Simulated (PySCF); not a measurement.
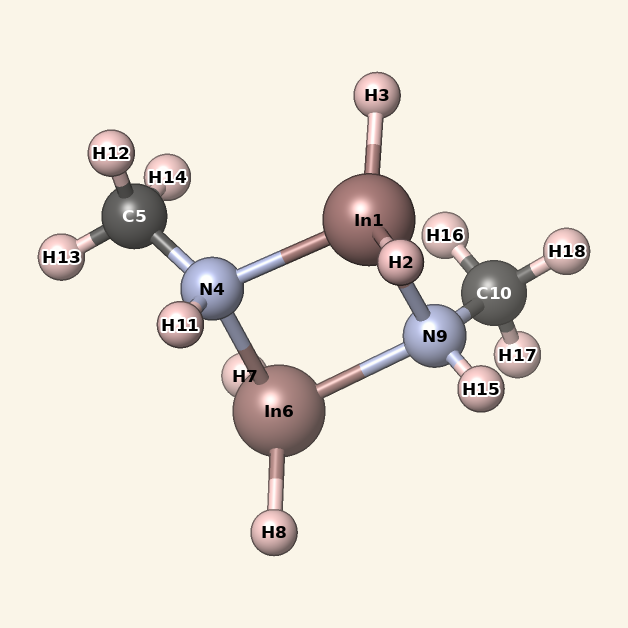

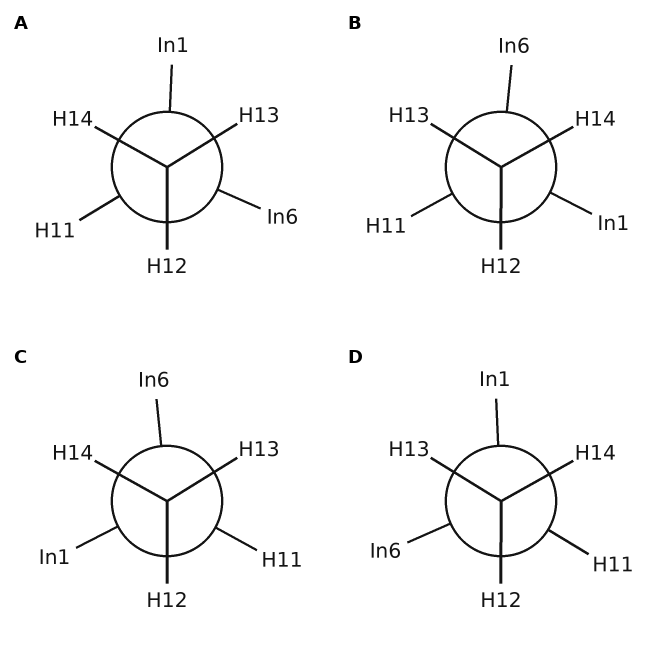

Depth is shown by fading: the farther an atom, the more it takes the colour of the background. Bonds that would overlap in a projection are set slightly apart. Computed geometry: PBE0-D3(BJ)/def2-SVP optimisation. No frequency run is at hand to confirm it as a minimum.

### Which Newman projection shows the view along C5–N4, with C5 in front?

B. The torsion angle H12–C5–N4–In1 is −63°, synclinal (gauche).

Timing: the PBE0-D3(BJ)/def2-SVP geometry optimisation behind this (18 atoms in its input) took 5.5 min of wall time on one thread of Arm Neoverse V1, with a peak memory of 0.72 GiB. The host was shared, so the time is rough.
